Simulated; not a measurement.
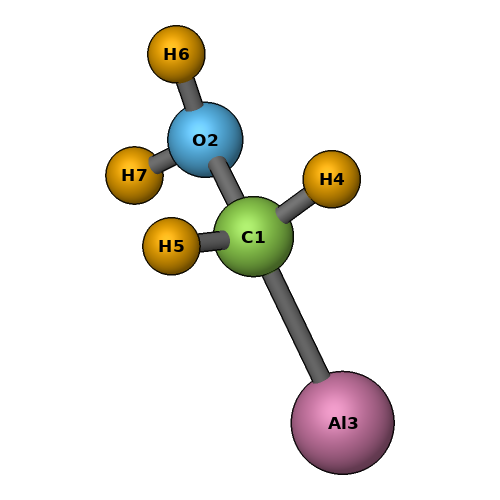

The questions are on Mulliken charges. The species has charge +1 and is a spin singlet. Computed geometry: PBE-D4/def2-SVP optimisation. No frequency run is at hand to confirm it as a minimum. Method: RKS PBE-D4/def2-SVP.

Question: Which atom carries the highest charge (most positive or least negative)?

Answer: Al3 (0.55 e).

Question: And the lowest?

Answer: C1 (−0.27 e).

Give the Mulliken charges atom by atom.

| atom | value (e) |
| --- | --- |
| C1 | −0.27 |
| O2 | −0.05 |
| Al3 | 0.55 |
| H4 | 0.12 |
| H5 | 0.12 |
| H6 | 0.27 |
| H7 | 0.27 |

Mulliken values depend strongly on the basis set and can even reverse the polarity of a bond.

The run behind this (7 atoms in its input) took 13 s of wall time on 2 threads of Arm Neoverse V1. The host was shared with other jobs. The program was a development build.
